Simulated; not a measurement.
# How many bands does the GW gap of CF/CF (chair bilayer) need?

Aim: see how the G0W0 gap of CF/CF (chair bilayer) on PBEsol moves with empty bands and screening cutoff, and what each rung costs.

Program: an electronic-structure code. Level of theory: G0W0 on PBEsol, plane waves, PAW; PAW set soft_1. Results are calculated unless marked as measured.

## (1) Set-up

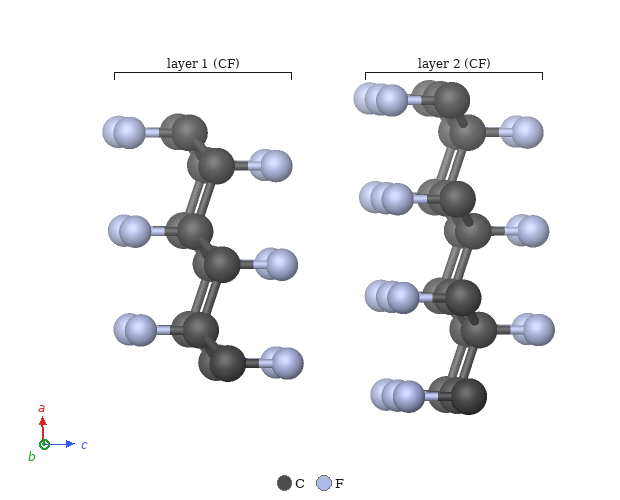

The cell as given, from the side, with the c axis across the page (carbon dark grey, fluorine light blue). 3×2×1 cells are drawn. Some periodic images of atoms are drawn too.

The cell holds 8 atoms: 4 C and 4 F. Its edges and angles: a = 2.578 Å, b = 2.578 Å, c = 41.400 Å, α = 90.0°, β = 90.0°, γ = 120.0°. Regions: layer 1 (CF), 4 atoms (2 C and 2 F); layer 2 (CF), 4 atoms (2 C and 2 F). Vacuum lies along c.

The structure was relaxed with PBEsol-D3(BJ). The runs that relaxed it are not among those shown. The Coulomb interaction is cut off across the vacuum.

## (2) 88 empty bands, screening to 30 eV

Now the one-shot GW correction: screening in the RPA, then the self-energy of the levels asked for. This step takes PAW set soft_1 files.

File input.yaml:

```yaml
crystal:
  lattice:
    - [2.5775055562, 0.0, 0.0]
    - [-1.2887527781, 2.2321852901, 0.0]
    - [0.0, 0.0, 41.4]
  atoms:
    - { symbol: C, position: [0.3333333333, 0.6666666667, 0.435123484] }
    - { symbol: C, position: [0.6666666667, 0.3333333333, 0.4232093919] }
    - { symbol: F, position: [0.3333333333, 0.6666666667, 0.4680511874] }
    - { symbol: F, position: [0.6666666667, 0.3333333333, 0.3902742307] }
    - { symbol: C, position: [0.6666666667, 0.3333333333, 0.5767906081] }
    - { symbol: C, position: [0.0, 0.0, 0.564876516] }
    - { symbol: F, position: [0.6666666667, 0.3333333333, 0.6097257693] }
    - { symbol: F, position: [0.0, 0.0, 0.5319488126] }
  periodic: [true, true, false]
kpoints:
  mp_grid: { grid: [6, 6, 1] }
hamiltonian:
  xc: pbesol
  pseudopotentials: { kind: paw, paw: { folder: soft_1 }, xc_functional: pbe }
scf:
  occupations: { method: fixed }
gw:
  n_empty_bands: 88
  ecut_chi: 30
  qp_bands: [v2, c2]
  qp_kpoints: band_edges
  screening: { model: contour_deformation }
```

The run is started by

```sh
$ dft run input.yaml --threads 4 --pin off --max-ram 17510MiB --backend cpu --events-out ev --progress --plain --runs-dir out
```

Numbers of over 12 decimals in the logs are rounded to 6 here.

Output:

```text
Engine: dft, aarch64-unknown-linux-gnu
Pseudopotentials: kind: paw
Pseudopotential: C, paw, valence charge 4, recommended cutoff 420 eV (normal), soft_1/C.paw
Pseudopotential: F, paw, valence charge 7, recommended cutoff 420 eV (normal), soft_1/F.paw
Functional definition: PBEsol
  exchange = pbesol_x
  correlation = pbesol_c
Crystal: 8 atoms, lattice volume = 238.194 Å³
Basis set: ecut = 420 eV, 4765 PW (Γ)
Bands: 30, of which v1, the nominal top of the filled ones, is band 22 counted from 1 (21 counted from 0)
Symmetry: 12 space group operations
Space group: P-3m1 (ITA 164), of the structure as read, at distance tolerance 6.2e-5 Å
k-points: 7 of 36
Non-local potential: C, projectors of the file, l = 0: 2, l = 1: 2, l = 2: 1
Non-local potential: F, projectors of the file, l = 0: 2, l = 1: 2, l = 2: 1
PAW form: soft (Blöchl's): semilocal exchange-correlation on the pseudo side does not see the compensation charge
PAW frozen core: C, regenerated for the run's functional, and the local potential with it (the file was generated under x = pbe(κ = 0.804, μ = 0.219515), c = pbe(β = 0.066725))
PAW frozen core: F, regenerated for the run's functional, and the local potential with it (the file was generated under x = pbe(κ = 0.804, μ = 0.219515), c = pbe(β = 0.066725))
PAW one-centre angular grid: C, 110 points (default); XC on 64 Gauss nodes
PAW one-centre angular grid: F, 110 points (default); XC on 64 Gauss nodes
Initial density: superposition of atomic densities (neutral atoms: chi_scale 0, normalization atom)
Initial wavefunctions: pseudopotential atomic-orbital guess
Functional: x = pbesol(κ = 0.804, μ = 0.123457), c = pbesol(β = 0.046)
SCF iter   1: F=—  HF=-4186.005769 eV  |F-HF|=—  |Δ(HF+E_count)|=         —  Δρ=6.63e-2  dr2=4.54e0  ethr=3.10e-3  ⟨swp⟩=6.3  Hψ=1156  notcnv=0  defer=40
preconditioner: auto → Resta (q_TF=auto, 2.059 Å⁻¹)  ε∞=1.7  [insulator: Δε(μ)=3.556 eV  Ē_g=18.965 eV  n_scr=26 (ndim 8)  ℏωp=16.0 eV  f_vac=0.715  ε∞_Penn≈1.7  vacuum switching on, ρ_ref=2.6e-2 e/Å³]
SCF iter   2: F=—  HF=-4184.764603 eV  |F-HF|=—  |Δ(HF+E_count)|=    1.24e0  Δρ=3.06e-2  dr2=8.14e-1  ethr=3.10e-3  ⟨swp⟩=2.3  Hψ=439  notcnv=0  defer=40
SCF iter   3: F=—  HF=-4184.599845 eV  |F-HF|=—  |Δ(HF+E_count)|=   1.65e-1  Δρ=1.24e-2  dr2=2.48e-1  ethr=1.85e-3  ⟨swp⟩=3.4  Hψ=443  notcnv=0  defer=40
SCF iter   4: F=—  HF=-4184.542528 eV  |F-HF|=—  |Δ(HF+E_count)|=   5.73e-2  Δρ=1.72e-3  dr2=2.78e-3  ethr=5.64e-4  ⟨swp⟩=2.7  Hψ=425  notcnv=0  defer=40
SCF iter   5: F=—  HF=-4184.542895 eV  |F-HF|=—  |Δ(HF+E_count)|=   3.68e-4  Δρ=2.47e-4  dr2=5.66e-5  ethr=6.32e-6  ⟨swp⟩=3.6  Hψ=509  notcnv=0  defer=42
SCF iter   6: F=—  HF=-4184.542916 eV  |F-HF|=—  |Δ(HF+E_count)|=   2.06e-5  Δρ=1.17e-4  dr2=3.50e-5  ethr=1.29e-7  ⟨swp⟩=3.3  Hψ=460  notcnv=0  defer=41
SCF iter   7: F=—  HF=-4184.542915 eV  |F-HF|=—  |Δ(HF+E_count)|=   1.27e-6  Δρ=5.42e-5  dr2=8.48e-6  ethr=7.96e-8  ⟨swp⟩=3.3  Hψ=408  notcnv=0  defer=41
SCF iter   8: F=—  HF=-4184.542914 eV  |F-HF|=—  |Δ(HF+E_count)|=   4.63e-7  Δρ=3.01e-5  dr2=2.62e-6  ethr=1.93e-8  ⟨swp⟩=1.7  Hψ=237  notcnv=0  defer=41
SCF iter   9: F=—  HF=-4184.542914 eV  |F-HF|=—  |Δ(HF+E_count)|=   1.60e-7  Δρ=7.55e-6  dr2=1.28e-7  ethr=5.95e-9  ⟨swp⟩=2.7  Hψ=338  notcnv=0  defer=41
SCF iter  10: F=-4184.542914 eV  HF=-4184.542914 eV  |F-HF|=6.18e-11  |Δ(HF+E_count)|=   1.07e-8  Δρ=1.14e-6  dr2=2.44e-9  ethr=2.27e-10  ⟨swp⟩=18.3  Hψ=1321  notcnv=0
SCF 1 converged in 10 iterations: F = -4184.542914 eV  dr2 = 2.44e-9
  greatest PAW one-centre occupation: 0.933 electrons in one spin orbital (limit 2), on the F atom at site 7 (counted from 0), in its partial waves of l = 0
NSCF: frozen V_eff on 7 k-points
G₀W₀ screening: q 1/7
[... further progress lines ...]
SCF converged after 10 iterations
Free energy (F): -4184.542914 eV
Harris-Foulkes:  -4184.542914 eV  (|F-HF|=6.18e-11)
Internal energy: -4184.542914 eV  (E = F + TS)
E sigma→0 (E₀):  -4184.542914 eV
Fermi energy:    -7.568087 eV
--- Per-component energies (eV) ---
  E_band       = -765.984691
  E_kinetic    = 1138.718141
  E_local      = -204682.269156  (includes V_loc(G=0)·N_el)
  E_nonlocal   = 441.830287
  E_hartree    = 101637.514319
  E_xc         = -487.863665
  E_vxc        = -619.635072  (∫ρ·V_xc dr)
  E_paw        = -1174.966130  (= ΣΔE_a)
  E_vpaw       = -319.651740  (= ΣTr[D̂ρ^β])
  E_aug_tail   = 0.002759  (compensation charges beyond the density's cutoff)
  E_ewald      = 98942.236358
  E_core_change = 0.254173  (= ΣΔE_core)
  E_smearing   = -0.000000  (= −TS)
  E_closure    = -0.000000  (closes the sum)
  Σ components = -4184.542914   (vs F -4184.542914, Δ=0.00e0)
--- Band table (eV; the first three rows and the last of 7) ---
  k-point 0: bands = [... 18 lower, -7.5763, -7.5763, -7.5681, -7.5681, -4.6154, -4.3302, -0.1945, -0.1859, ... 4 higher]
  k-point 1: bands = [... 18 lower, -9.0624, -9.0459, -8.1342, -8.1200, -3.5082, -3.2703, 0.0121 (0.0121°), 0.0890 (0.0890°), ... 4 higher]
  k-point 2: bands = [... 18 lower, -11.0833, -11.0007, -8.8268, -8.8021, -2.5102, -2.4676, 0.6328, 0.8009, ... 4 higher]
  k-point 6: bands = [... 18 lower, -11.3862, -11.3215, -10.7230, -10.7230, 1.4102, 1.4120, 1.4120, 1.4226, ... 4 higher]
  ° read free of the cell's end (the report's vacuum.weakly_bound_levels)
  °? not known for the slab's own: over its row's bound_up_to_ev there, or no deeper under its free states than its continued_xc_part_ev in size
--- G₀W₀: contour deformation, 5 samples at zero and on the imaginary axis and 2 off it, 36 q-points, 88 empty bands' worth ---
  eigenvalues of the whole cell's RPA ε∞ on this k-mesh (on a slab, of 1 + 4πα/V) = 1.1646, 1.6287, 1.6287; static W/v taken at q = 0 is 0.690228
  bands read: the sum over 110 bands ends inside a degenerate multiplet in 1 slot, whose members it reads at an even weight; the widest, k=6: bands 110 to 111 (counted from 1) at 1/2 each
  gw.qp_kpoints: band_edges: 4 of 7 stored k-points solved, in 1 pass; an edge of the gap read off the rows below is read off those points alone
    valence top: of the k-points left out ik 4 came nearest to being solved in a further pass, in band 22 (counted from 1, as in the quasiparticle table): it holds the edge there only if its correction is more favourable than any solved in that band by at least 1.594 eV; those differ by 0.912 eV
    conduction bottom: of the k-points left out ik 4 came nearest to being solved in a further pass, in band 23 (counted from 1, as in the quasiparticle table): it holds the edge there only if its correction is more favourable than any solved in that band by at least 2.575 eV; those differ by 0.212 eV
  `?` marks the rows in doubt; gw_qp.tsv's column doubts and the gw_qp event give each row's grounds
    ik  band        ε_KS         Σx   Σc(E_QP)       V_xc       Z   E_QP_lin       E_QP  E_QP is
     0    21     -7.5681   -25.6122     3.2257   -21.0447  0.8468    -8.9261    -8.9100  root
     0    22     -7.5681   -25.6122     3.2257   -21.0447  0.8468    -8.9261    -8.9100  root
     0    23     -4.6154   -11.0780    -3.3318   -16.7525  0.8586    -2.2148    -2.2727  root
     0    24     -4.3302   -11.5531    -3.3745   -17.3758  0.8561    -1.8114    -1.8821  root
     1    21     -8.1342   -26.8738     3.5479   -21.6362  0.8429    -9.8529    -9.8238  root
     1    22     -8.1200   -26.9258     3.5511   -21.6813  0.8429    -9.8425    -9.8134  root
     1    23     -3.5082   -11.4814    -3.4448   -17.4065  0.8545    -0.9474    -1.0279  root
     1    24     -3.2703   -11.7808    -3.5032   -17.8555  0.8524    -0.5985    -0.6989  root ?
     2    21     -8.8268   -28.5006     4.0079   -22.3756  0.8376   -11.0008   -10.9439  root
     2    22     -8.8021   -28.5760     4.0114   -22.4444  0.8378   -10.9791   -10.9222  root
     2    23     -2.5102   -10.3961    -3.6411   -16.5922  0.8521     0.1383     0.0447  root
     2    24     -2.4676   -10.3583    -3.6535   -16.5806  0.8519     0.1980     0.1011  root
     3    21     -9.0786   -28.9931     4.1670   -22.5745  0.8358   -11.3992   -11.3302  root
     3    22     -9.0495   -29.0755     4.1702   -22.6514  0.8359   -11.3722   -11.3034  root
     3    23     -2.2346    -8.8770    -3.7332   -15.1085  0.8536     0.3495     0.2638  root
     3    24     -2.2165    -8.8943    -3.7320   -15.1210  0.8535     0.3638     0.2782  root
```

Elapsed: 10 s, on 4 threads of Arm Neoverse V2, shared host; peak memory 0.6 GiB; 37 s of CPU time.

Numbers from this step:

```
bands summed                                 : 110
plane waves in the screening matrix          : 37
q-points in the mesh                         : 36
G0W0 gap on the mesh                         : 6.637 eV
k of the valence top                         : 0, 0, 0
k of the conduction bottom                   : 0, 0, 0
starting gap on the mesh                     : 2.953 eV
Z at the valence top                         : 0.8468
Z at the conduction bottom                   : 0.8586
least direct G0W0 gap on the computed points : 6.637 eV
```

The gap on the mesh goes from 2.95 eV to 6.64 eV, a correction of +3.68 eV. Between the two edge states, bare exchange in place of the xc potential would open the gap by 10.24 eV, and correlation takes back 6.56 eV.

## (3) 220 empty bands, screening to 55 eV

Bands and screening cutoff are moved together, since each hides the error of the other.

Changes to input.yaml since step 2:

```diff
@@ -22,5 +22,6 @@
   occupations: { method: fixed }
+  convergence: { dr2_threshold: 1.0e-10 }
 gw:
-  n_empty_bands: 88
-  ecut_chi: 30
+  n_empty_bands: 220
+  ecut_chi: 55.0
   qp_bands: [v2, c2]
```

Output:

```text
[...]
Crystal: 8 atoms, lattice volume = 238.194 Å³
Basis set: ecut = 420 eV, 4765 PW (Γ)
Bands: 30, of which v1, the nominal top of the filled ones, is band 22 counted from 1 (21 counted from 0)
Symmetry: 12 space group operations
[...]
k-points: 7 of 36
[...]
SCF iter   1: F=—  HF=-4186.005769 eV  |F-HF|=—  |Δ(HF+E_count)|=         —  Δρ=6.63e-2  dr2=4.54e0  ethr=3.10e-3  ⟨swp⟩=6.3  Hψ=1156  notcnv=0  defer=40
[...]
SCF iter  11: F=-4184.542914 eV  HF=-4184.542914 eV  |F-HF|=5.73e-11  |Δ(HF+E_count)|=   1.10e-9  Δρ=1.65e-7  dr2=8.66e-11  ethr=1.00e-12  ⟨swp⟩=18.0  Hψ=1646  notcnv=0
SCF 1 converged in 11 iterations: F = -4184.542914 eV  dr2 = 8.66e-11
[...]
NSCF: frozen V_eff on 7 k-points
G₀W₀ screening: q 1/7
[... further progress lines ...]
SCF converged after 11 iterations
Free energy (F): -4184.542914 eV
[...]
Internal energy: -4184.542914 eV  (E = F + TS)
E sigma→0 (E₀):  -4184.542914 eV
Fermi energy:    -7.568048 eV
[...]
--- Band table (eV; the first three rows and the last of 7) ---
  k-point 0: bands = [... 18 lower, -7.5762, -7.5762, -7.5680, -7.5680, -4.6154, -4.3302, -0.1945, -0.1859, ... 4 higher]
  k-point 1: bands = [... 18 lower, -9.0623, -9.0459, -8.1342, -8.1200, -3.5081, -3.2703, 0.0122 (0.0122°), 0.0891 (0.0891°), ... 4 higher]
  k-point 2: bands = [... 18 lower, -11.0832, -11.0007, -8.8267, -8.8021, -2.5102, -2.4676, 0.6329, 0.8010, ... 4 higher]
  k-point 6: bands = [... 18 lower, -11.3862, -11.3214, -10.7229, -10.7229, 1.4102, 1.4120, 1.4120, 1.4226, ... 4 higher]
  ° read free of the cell's end (the report's vacuum.weakly_bound_levels)
[...]
0    21     -7.5680   -25.6122     3.3426   -21.0446  0.8321    -8.8061    -8.7930  root
     0    22     -7.5680   -25.6122     3.3426   -21.0446  0.8321    -8.8061    -8.7930  root
     0    23     -4.6154   -11.0780    -3.5865   -16.7525  0.8513    -2.4847    -2.5273  root
     0    24     -4.3302   -11.5531    -3.6246   -17.3758  0.8480    -2.0798    -2.1321  root
     1    21     -8.1342   -26.8738     3.7699   -21.6362  0.8276    -9.6229    -9.6018  root
     1    22     -8.1200   -26.9258     3.7762   -21.6813  0.8276    -9.6093    -9.5882  root
     1    23     -3.5081   -11.4814    -3.7058   -17.4065  0.8464    -1.2338    -1.2888  root
     1    24     -3.2703   -11.7808    -3.7619   -17.8555  0.8436    -0.8911    -0.9575  root
[...]
3    21     -9.0785   -28.9931     4.5438   -22.5744  0.8196   -10.9953   -10.9534  root
     3    22     -9.0495   -29.0755     4.5513   -22.6514  0.8196   -10.9639   -10.9223  root
     3    23     -2.2345    -8.8770    -4.1057   -15.1085  0.8456    -0.0582    -0.1086  root
     3    24     -2.2164    -8.8943    -4.1038   -15.1210  0.8454    -0.0431    -0.0935  root
```

It took 25 s on 4 threads; peak memory 1.1 GiB; 94 s of CPU time.

Numbers from this step:

| Item | Value |
| --- | --- |
| bands summed | 242 |
| plane waves in the screening matrix | 249 |
| q-points in the mesh | 36 |
| G0W0 gap on the mesh | 6.266 eV |
| k of the valence top | 0, 0, 0 |
| k of the conduction bottom | 0, 0, 0 |
| starting gap on the mesh | 2.953 eV |
| Z at the valence top | 0.8321 |
| Z at the conduction bottom | 0.8513 |
| least direct G0W0 gap on the computed points | 6.266 eV |

Against the run with 6×6×1 mesh, 88 empty bands, screening to 30 eV, PAW set soft_1 files, the gap moves by −0.37 eV.

## (4) The runs together

Times are wall times on 4 threads of Arm Neoverse V2, shared host, good to a factor of about two.

```
 mesh           files            frequency  bands summed  cutoff (eV)  start (eV)  G0W0 (eV)  time  host memory (GiB)
6×6×1  PAW set soft_1  contour deformation           110           30       2.953      6.637  10 s               0.60
6×6×1  PAW set soft_1  contour deformation           242           55       2.953      6.266  25 s                1.1
```

How the two edges are built up, in eV (the quasiparticle level is the starting level plus Σx plus Σc less Vxc):

```
      run               edge  start      Σx     Σc     Vxc     Z     QP
110 bands        valence top  -7.57  -25.61   3.23  -21.04  0.85  -8.91
110 bands  conduction bottom  -4.62  -11.08  -3.33  -16.75  0.86  -2.27
242 bands        valence top  -7.57  -25.61   3.34  -21.04  0.83  -8.79
242 bands  conduction bottom  -4.62  -11.08  -3.59  -16.75  0.85  -2.53
```

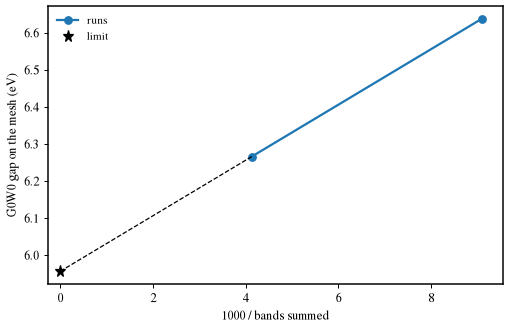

The gap against one over the number of bands; the dashed line carries the two highest rungs to the limit.

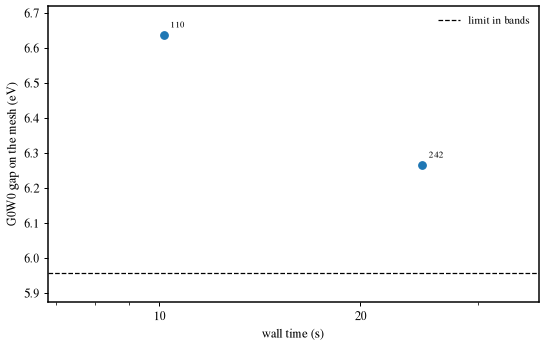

Result against wall time.

## (5) Results

```
110 bands, 30 eV                    : 6.637 eV
242 bands, 55 eV                    : 6.266 eV
estimated limit in bands and cutoff : 5.96 eV
mesh and start                      : 6×6×1, PBEsol
```

In words: A line in one over the bands through the two rungs gives 5.96 eV, −0.31 eV from the top rung; with two points alone it is an unchecked estimate. The rungs stand 0.68 eV (110 bands) and 0.31 eV (242 bands) from it. From 110 to 242 bands the gap moves by −0.37 eV while the time grows 2.4-fold. Σc changes by +0.12 eV at the valence top and −0.25 eV at the conduction bottom, so the conduction edge carries most of the change. The mesh in the plane is coarse for a sheet; gap and any exciton binding can still move on denser ones.

[Paths, hosts, dates, memory and timing lines, banners, echoed tables and standing remarks are left out of the program output.]

[Logs are printed without paths, hosts, clocks, repeated set-up lines and the standing remarks that a program may print on its own settings, such as how far it seeks lower states.]

[Runs of the session that timed out or met a known fault of the program may be left out.]

[Cells called generated may have been cut or substituted from an entry of the Crystallography Open Database or the Materials Project.]

[Hosts, paths, dates, database ids (printed as entryN), source tags and the programs' standing remarks are cut or masked in the printed files.]
